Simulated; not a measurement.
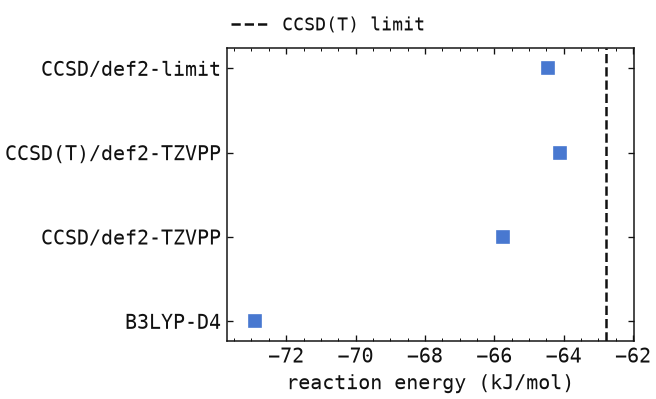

Electronic reaction energy of CH₇GeNO ([CH3][GeH]([NH2])[OH]) + HF (F) → CH₅FGeO ([CH3][GeH]([OH])[F]) + NH₃ (N) (SMILES in brackets) at several levels (functionals in def2-TZVPP unless a basis is named), isolated molecules at PBE0-D4 triple-zeta geometries, minima by their frequencies, no zero-point or thermal terms. The line is frozen-core CCSD(T) at the basis limit (MP2 extrapolated from triple and quadruple zeta, plus CCSD(T) less MP2 in a smaller set). The distance of CCSD(T)/def2-TZVPP and CCSD/def2-TZVPP to the limit includes basis error.

> Which level comes closest to the line (CCSD(T) limit), and which misses most?

Closest CCSD(T)/def2-TZVPP (−64.1 kJ/mol), against −62.8 kJ/mol; farthest B3LYP-D4 (−72.9 kJ/mol).

> Give the values.

```csv
level,kJ/mol,less CCSD(T) limit
CCSD/def2-limit,−64.5,−1.7
CCSD(T)/def2-TZVPP,−64.1,−1.3
CCSD/def2-TZVPP,−65.8,−3.0
B3LYP-D4,−72.9,−10.1
CCSD(T) limit,−62.8,0.0
```

Caveats: no scalar relativity up to krypton; outer-core shells are correlated without core-valence functions, which makes the correlated values less sure.
